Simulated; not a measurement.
Run report: C5H11N, nudged elastic band (part 2 of 2)

Continued. System: C5H11N. Method: RKS PBE0-D4/STO-3G. It belongs to a series of runs on one base structure; here: band between the two ends.

Geometry of the input (Å):
```
C  -0.2019  -2.7239  -0.9825
C  -0.5356  -1.8969  0.2825
C  0.2606  -0.5938  0.3335
N  -0.3604  0.5529  0.2892
C  0.6012  1.7367  0.3422
C  -0.1950  3.0551  0.2656
H  -0.4640  -2.1638  -1.8891
H  0.8690  -2.9621  -1.0199
H  -0.7658  -3.6656  -0.9813
H  -0.3011  -2.4968  1.1778
H  -1.6079  -1.6535  0.3043
H  1.3618  -0.7087  0.3931
H  1.3173  1.6776  -0.4975
H  1.1827  1.7030  1.2812
H  -0.9067  3.1175  1.0980
H  -0.7580  3.1062  -0.6743
H  0.4847  3.9158  0.3172
```

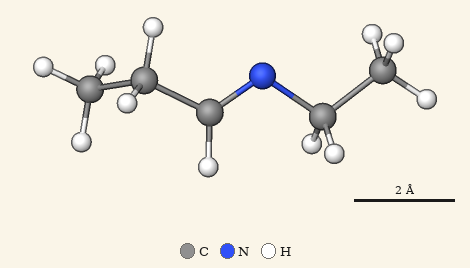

The starting structure (ball-and-stick view, seen on its broad side).

```
Total energy: -6763.23739818 eV, -248.5443900962 hartree
Atom 0 at    -0.186546    -2.733949    -0.973841 Å, force     0.002181     0.001452     0.001088 eV/Å
Atom 1 at    -0.550707    -1.892341     0.272881 Å, force     0.000798    -0.004310    -0.001716 eV/Å
Atom 2 at     0.248297    -0.591252     0.328710 Å, force    -0.004788    -0.001981    -0.000106 eV/Å
Atom 3 at    -0.367204     0.557826     0.270394 Å, force     0.003726     0.005611    -0.001863 eV/Å
Atom 4 at     0.599882     1.737327     0.325108 Å, force     0.005532     0.002428     0.001946 eV/Å
Atom 5 at    -0.191211     3.060210     0.282635 Å, force    -0.006246    -0.003306     0.004445 eV/Å
Atom 6 at    -0.425365    -2.184403    -1.893162 Å, force     0.000997    -0.001576    -0.001245 eV/Å
Atom 7 at     0.884988    -2.972444    -0.981505 Å, force    -0.000129    -0.000436     0.000359 eV/Å
Atom 8 at    -0.750478    -3.675552    -0.975986 Å, force     0.000297     0.000934     0.000939 eV/Å
Atom 9 at    -0.340988    -2.483153     1.180355 Å, force    -0.002290     0.001644     0.002790 eV/Å
Atom 10 at    -1.622457    -1.646074     0.265340 Å, force     0.000179     0.001674    -0.000620 eV/Å
Atom 11 at     1.348166    -0.709657     0.404494 Å, force     0.000359     0.000908    -0.003413 eV/Å
Atom 12 at     1.296270     1.687858    -0.531560 Å, force    -0.000020    -0.003208     0.000794 eV/Å
Atom 13 at     1.202662     1.687566     1.249952 Å, force     0.000537    -0.003146    -0.000757 eV/Å
Atom 14 at    -0.883096     3.116812     1.132099 Å, force     0.002039     0.001945    -0.002728 eV/Å
Atom 15 at    -0.775239     3.123880    -0.643728 Å, force    -0.002352     0.002621     0.002087 eV/Å
Atom 16 at     0.493927     3.916943     0.327815 Å, force    -0.000820    -0.001255    -0.001998 eV/Å
Dipole moment:     0.304940    -0.089365     0.011350 e Å
this run last wrote the band of iteration 14 to [file]
```

The last band as extended XYZ (Å, eV, eV/Å):
```
17
Properties=species:S:1:pos:R:3:forces:R:3 image=0 energy=-6763.23717
C    -0.2019   -2.7239   -0.9825   -0.0009   0.0050  -0.0017
C    -0.5356   -1.8969    0.2825    0.0028  -0.0016  -0.0004
C     0.2606   -0.5938    0.3335   -0.0115  -0.0120  -0.0129
N    -0.3604    0.5529    0.2892    0.0021   0.0080   0.0163
C     0.6012    1.7367    0.3422    0.0014   0.0036   0.0006
C    -0.1950    3.0551    0.2656    0.0023   0.0031   0.0007
H    -0.4640   -2.1638   -1.8891    0.0031  -0.0038   0.0020
H     0.8690   -2.9621   -1.0199    0.0028   0.0012   0.0012
H    -0.7658   -3.6656   -0.9813    0.0008   0.0000   0.0009
H    -0.3011   -2.4968    1.1778   -0.0066  -0.0002   0.0015
H    -1.6079   -1.6535    0.3043    0.0043  -0.0007   0.0010
H     1.3618   -0.7087    0.3931    0.0012   0.0025  -0.0059
H     1.3173    1.6776   -0.4975    0.0000   0.0016   0.0025
H     1.1827    1.7030    1.2812   -0.0006  -0.0040   0.0011
H    -0.9067    3.1175    1.0980    0.0021   0.0003   0.0011
H    -0.7580    3.1062   -0.6743   -0.0021  -0.0008  -0.0047
H     0.4847    3.9158    0.3172   -0.0011  -0.0020  -0.0032
17
Properties=species:S:1:pos:R:3:forces:R:3 image=1 energy=-6763.23737
C    -0.1865   -2.7339   -0.9738    0.0022   0.0015   0.0011
C    -0.5507   -1.8923    0.2729    0.0008  -0.0043  -0.0017
C     0.2483   -0.5913    0.3287   -0.0048  -0.0020  -0.0001
N    -0.3672    0.5578    0.2704    0.0037   0.0056  -0.0019
C     0.5999    1.7373    0.3251    0.0055   0.0024   0.0019
C    -0.1912    3.0602    0.2826   -0.0062  -0.0033   0.0044
H    -0.4254   -2.1844   -1.8932    0.0010  -0.0016  -0.0012
H     0.8850   -2.9724   -0.9815   -0.0001  -0.0004   0.0004
H    -0.7505   -3.6756   -0.9760    0.0003   0.0009   0.0009
H    -0.3410   -2.4832    1.1804   -0.0023   0.0016   0.0028
H    -1.6225   -1.6461    0.2653    0.0002   0.0017  -0.0006
H     1.3482   -0.7097    0.4045    0.0004   0.0009  -0.0034
H     1.2963    1.6879   -0.5316    0.0000  -0.0032   0.0008
H     1.2027    1.6876    1.2500    0.0005  -0.0031  -0.0008
H    -0.8831    3.1168    1.1321    0.0020   0.0019  -0.0027
H    -0.7752    3.1239   -0.6437   -0.0024   0.0026   0.0021
H     0.4939    3.9169    0.3278   -0.0008  -0.0013  -0.0020
17
Properties=species:S:1:pos:R:3:forces:R:3 image=2 energy=-6763.24195
C    -0.1632   -2.7321   -0.9636    0.0070   0.0057   0.0036
C    -0.5732   -1.8872    0.2673    0.0057  -0.0054   0.0010
C     0.2295   -0.5897    0.3573   -0.0139  -0.0083   0.0029
N    -0.3603    0.5574    0.1609    0.0032   0.0109  -0.0165
C     0.6050    1.7336    0.2602    0.0090   0.0031   0.0018
C    -0.1877    3.0555    0.3098   -0.0014  -0.0010   0.0080
H    -0.3674   -2.1830   -1.8915    0.0050  -0.0008  -0.0008
H     0.9072   -2.9732   -0.9318    0.0026  -0.0007   0.0029
H    -0.7292   -3.6723   -0.9849    0.0015   0.0015   0.0012
H    -0.4058   -2.4783    1.1829   -0.0091   0.0016   0.0042
H    -1.6422   -1.6357    0.2104   -0.0010   0.0041  -0.0029
H     1.3100   -0.7081    0.5764   -0.0037  -0.0025   0.0056
H     1.2618    1.7298   -0.6287   -0.0043  -0.0044  -0.0105
H     1.2495    1.6398    1.1532    0.0058  -0.0073  -0.0117
H    -0.8501    3.0737    1.1842    0.0051  -0.0024   0.0022
H    -0.8027    3.1600   -0.5925   -0.0039   0.0059   0.0090
H     0.4998    3.9095    0.3703   -0.0078   0.0000   0.0001
17
Properties=species:S:1:pos:R:3:forces:R:3 image=3 energy=-6763.25354
C    -0.1357   -2.7289   -0.9513    0.0066   0.0046   0.0036
C    -0.6015   -1.8778    0.2557   -0.0073  -0.0011   0.0023
C     0.2012   -0.5828    0.3792    0.0095  -0.0029   0.0043
N    -0.3439    0.5575    0.0568   -0.0121  -0.0034  -0.0221
C     0.6163    1.7294    0.1996    0.0113   0.0075  -0.0065
C    -0.1816    3.0421    0.3406   -0.0019   0.0039   0.0062
H    -0.2970   -2.1825   -1.8892    0.0083  -0.0021   0.0004
H     0.9317   -2.9715   -0.8702    0.0032  -0.0010   0.0064
H    -0.7021   -3.6681   -0.9948    0.0028   0.0014   0.0013
H    -0.4832   -2.4650    1.1809   -0.0096   0.0022   0.0022
H    -1.6652   -1.6231    0.1418   -0.0022   0.0025  -0.0060
H     1.2476   -0.6966    0.7285   -0.0095  -0.0014   0.0123
H     1.2349    1.7745   -0.7155   -0.0046   0.0019  -0.0135
H     1.2983    1.5951    1.0594    0.0070  -0.0070  -0.0162
H    -0.8140    3.0163    1.2366    0.0066  -0.0063   0.0082
H    -0.8272    3.1833   -0.5350   -0.0071   0.0043   0.0121
H     0.5023    3.8976    0.4168   -0.0009  -0.0032   0.0049
17
Properties=species:S:1:pos:R:3:forces:R:3 image=4 energy=-6763.26751
C    -0.1040   -2.7340   -0.9341    0.0033   0.0029   0.0084
C    -0.6327   -1.8629    0.2323   -0.0073  -0.0162  -0.0053
C     0.1704   -0.5708    0.3798    0.0049   0.0188   0.0045
N    -0.3289    0.5605   -0.0346    0.0045   0.0038  -0.0149
C     0.6261    1.7290    0.1451    0.0049  -0.0101  -0.0056
C    -0.1753    3.0262    0.3820    0.0010   0.0061   0.0019
H    -0.2099   -2.1999   -1.8869    0.0093  -0.0030   0.0000
H     0.9561   -2.9799   -0.7901    0.0009  -0.0018   0.0077
H    -0.6720   -3.6712   -0.9961    0.0036  -0.0002   0.0013
H    -0.5712   -2.4360    1.1715   -0.0086   0.0034   0.0005
H    -1.6866   -1.6055    0.0527   -0.0001   0.0059  -0.0067
H     1.1804   -0.6779    0.8252   -0.0116  -0.0024   0.0111
H     1.2080    1.8259   -0.7901   -0.0124   0.0091  -0.0167
H     1.3423    1.5566    0.9700    0.0071  -0.0055  -0.0126
H    -0.7668    2.9549    1.3031    0.0043  -0.0120   0.0116
H    -0.8600    3.2011   -0.4569   -0.0080   0.0018   0.0087
H     0.5051    3.8835    0.4670    0.0040  -0.0005   0.0060
17
Properties=species:S:1:pos:R:3:forces:R:3 image=5 energy=-6763.28022
C    -0.0776   -2.7453   -0.9114   -0.0051   0.0077   0.0038
C    -0.6633   -1.8440    0.2039   -0.0066  -0.0244  -0.0060
C     0.1422   -0.5554    0.3654    0.0057   0.0265   0.0036
N    -0.3158    0.5678   -0.1133    0.0071  -0.0017   0.0032
C     0.6357    1.7321    0.0938   -0.0066   0.0000  -0.0132
C    -0.1655    3.0087    0.4282    0.0127  -0.0040   0.0009
H    -0.1247   -2.2310   -1.8798    0.0092  -0.0069   0.0041
H     0.9702   -2.9967   -0.7028    0.0035  -0.0025   0.0112
H    -0.6504   -3.6786   -0.9853    0.0035  -0.0048   0.0006
H    -0.6590   -2.3951    1.1582   -0.0087   0.0025  -0.0042
H    -1.7035   -1.5840   -0.0407    0.0021   0.0088  -0.0058
H     1.1207   -0.6579    0.8776   -0.0140   0.0004   0.0030
H     1.1760    1.8808   -0.8594   -0.0071   0.0157  -0.0115
H     1.3865    1.5259    0.8797    0.0062  -0.0047  -0.0132
H    -0.7073    2.8910    1.3745   -0.0061  -0.0173   0.0187
H    -0.8942    3.2130   -0.3659   -0.0025  -0.0004   0.0046
H     0.5110    3.8684    0.5174    0.0068   0.0051   0.0000
17
Properties=species:S:1:pos:R:3:forces:R:3 image=6 energy=-6763.29036
C    -0.0619   -2.7678   -0.8715   -0.0003  -0.0024   0.0020
C    -0.6780   -1.8275    0.1937   -0.0139  -0.0133  -0.0133
C     0.1286   -0.5373    0.3315    0.0372   0.0361   0.0190
N    -0.3253    0.5812   -0.1614   -0.0254  -0.0228  -0.0097
C     0.6289    1.7441    0.0275    0.0099   0.0126  -0.0091
C    -0.1568    2.9965    0.4740    0.0116  -0.0288  -0.0025
H    -0.0774   -2.2879   -1.8583    0.0058  -0.0043   0.0022
H     0.9786   -3.0126   -0.6217    0.0010  -0.0034   0.0084
H    -0.6336   -3.7029   -0.9308    0.0004  -0.0027   0.0034
H    -0.7019   -2.3449    1.1665   -0.0059   0.0033  -0.0022
H    -1.7102   -1.5735   -0.0877    0.0016   0.0091  -0.0083
H     1.1093   -0.6343    0.8407   -0.0113  -0.0066   0.0033
H     1.0959    1.9393   -0.9556   -0.0083   0.0119  -0.0068
H     1.4369    1.5137    0.7475    0.0033  -0.0002  -0.0096
H    -0.6233    2.8317    1.4532   -0.0018  -0.0012   0.0088
H    -0.9457    3.2216   -0.2541   -0.0036   0.0086   0.0104
H     0.5168    3.8602    0.5465   -0.0003   0.0042   0.0041
17
Properties=species:S:1:pos:R:3:forces:R:3 image=7 energy=-6763.29859
C    -0.0502   -2.7908   -0.8362   -0.0018   0.0018  -0.0028
C    -0.6919   -1.8079    0.1732   -0.0079   0.0013   0.0040
C     0.1215   -0.5202    0.2950    0.0259   0.0036   0.0080
N    -0.3322    0.5945   -0.2061   -0.0137  -0.0022  -0.0186
C     0.6221    1.7585   -0.0299   -0.0057   0.0056   0.0034
C    -0.1443    2.9791    0.5245   -0.0072  -0.0036   0.0295
H    -0.0276   -2.3472   -1.8396    0.0058  -0.0029  -0.0021
H     0.9785   -3.0354   -0.5425    0.0085  -0.0058   0.0100
H    -0.6289   -3.7222   -0.8812   -0.0014  -0.0061   0.0024
H    -0.7545   -2.2910    1.1619   -0.0042  -0.0003   0.0024
H    -1.7110   -1.5524   -0.1508   -0.0071   0.0036  -0.0083
H     1.1042   -0.6164    0.8005   -0.0089  -0.0016  -0.0019
H     1.0188    2.0029   -1.0322   -0.0024   0.0078  -0.0140
H     1.4783    1.5080    0.6244    0.0099  -0.0037  -0.0025
H    -0.5434    2.7644    1.5244    0.0175   0.0033  -0.0150
H    -0.9826    3.2283   -0.1373   -0.0051   0.0025  -0.0018
H     0.5242    3.8474    0.5917   -0.0023  -0.0032   0.0072
17
Properties=species:S:1:pos:R:3:forces:R:3 image=8 energy=-6763.30468
C    -0.0353   -2.8127   -0.7980    0.0005  -0.0029  -0.0006
C    -0.7063   -1.7889    0.1497   -0.0024   0.0017  -0.0045
C     0.1117   -0.5025    0.2545    0.0027   0.0046   0.0080
N    -0.3417    0.6090   -0.2541   -0.0066  -0.0017  -0.0052
C     0.6112    1.7746   -0.0829    0.0023   0.0030  -0.0015
C    -0.1314    2.9603    0.5721    0.0011  -0.0046  -0.0019
H     0.0324   -2.4063   -1.8151    0.0045  -0.0036   0.0020
H     0.9784   -3.0557   -0.4540   -0.0002  -0.0016   0.0049
H    -0.6208   -3.7404   -0.8331    0.0004  -0.0005   0.0030
H    -0.8083   -2.2352    1.1527   -0.0025   0.0034  -0.0016
H    -1.7114   -1.5381   -0.2192    0.0002   0.0006  -0.0042
H     1.0952   -0.5967    0.7586   -0.0005  -0.0001  -0.0030
H     0.9438    2.0685   -1.0953   -0.0010   0.0041  -0.0040
H     1.5072    1.5058    0.5083    0.0013  -0.0004  -0.0061
H    -0.4610    2.6978    1.5852    0.0006  -0.0018   0.0049
H    -1.0135    3.2262   -0.0232   -0.0012   0.0003   0.0062
H     0.5307    3.8338    0.6338    0.0011  -0.0005   0.0036
17
Properties=species:S:1:pos:R:3:forces:R:3 image=9 energy=-6763.30856
C    -0.0182   -2.8352   -0.7552    0.0010  -0.0002   0.0007
C    -0.7240   -1.7685    0.1163   -0.0019   0.0007   0.0006
C     0.0990   -0.4846    0.2118    0.0015   0.0000  -0.0031
N    -0.3523    0.6264   -0.2998   -0.0005   0.0006  -0.0022
C     0.6012    1.7913   -0.1265   -0.0004   0.0006  -0.0007
C    -0.1166    2.9413    0.6146    0.0003  -0.0008   0.0010
H     0.1066   -2.4713   -1.7829    0.0022  -0.0018   0.0008
H     0.9735   -3.0742   -0.3498    0.0000  -0.0005   0.0028
H    -0.6120   -3.7578   -0.7835    0.0002  -0.0004   0.0015
H    -0.8780   -2.1740    1.1302   -0.0020   0.0013  -0.0008
H    -1.7086   -1.5242   -0.3081    0.0000   0.0005  -0.0025
H     1.0829   -0.5800    0.7146   -0.0009   0.0007  -0.0001
H     0.8826    2.1305   -1.1401   -0.0016   0.0018  -0.0012
H     1.5258    1.5056    0.4103    0.0004  -0.0004  -0.0026
H    -0.3952    2.6318    1.6299    0.0020  -0.0013   0.0020
H    -1.0282    3.2262    0.0750   -0.0007  -0.0004   0.0029
H     0.5424    3.8165    0.6833    0.0004  -0.0003   0.0011
17
Properties=species:S:1:pos:R:3:forces:R:3 image=10 energy=-6763.31023
C     0.0019   -2.8561   -0.7078    0.0015   0.0058   0.0028
C    -0.7409   -1.7497    0.0789   -0.0044  -0.0046   0.0071
C     0.0851   -0.4675    0.1696    0.0021   0.0007  -0.0120
N    -0.3645    0.6438   -0.3430    0.0018  -0.0039  -0.0072
C     0.5889    1.8082   -0.1659    0.0005   0.0031   0.0064
C    -0.1030    2.9221    0.6516    0.0019  -0.0005  -0.0004
H     0.1911   -2.5353   -1.7400    0.0000  -0.0007  -0.0012
H     0.9654   -3.0873   -0.2352    0.0000  -0.0002  -0.0001
H    -0.5994   -3.7739   -0.7343    0.0004   0.0015   0.0006
H    -0.9532   -2.1132    1.0985   -0.0012  -0.0002   0.0003
H    -1.7000   -1.5160   -0.4058    0.0007   0.0011  -0.0002
H     1.0688   -0.5636    0.6729    0.0007  -0.0011   0.0028
H     0.8243    2.1891   -1.1763   -0.0023  -0.0007   0.0013
H     1.5370    1.5091    0.3202   -0.0016  -0.0007  -0.0017
H    -0.3285    2.5716    1.6668    0.0007  -0.0002   0.0006
H    -1.0426    3.2169    0.1682    0.0002   0.0004   0.0003
H     0.5507    3.8013    0.7214   -0.0011   0.0002   0.0007
```

Summary:

| quantity | value |
| --- | --- |
| outcome | converged |
| highest image above the start | 0.000 eV |
| highest image above the end | 0.073 eV |
| wall time | 7.5 min |
| peak memory | 0.12 GiB |

Whether the highest image is a saddle point, and of what order, was not checked.

Hardware: one thread of Arm Neoverse V1. The host was shared, and the program was a development build.
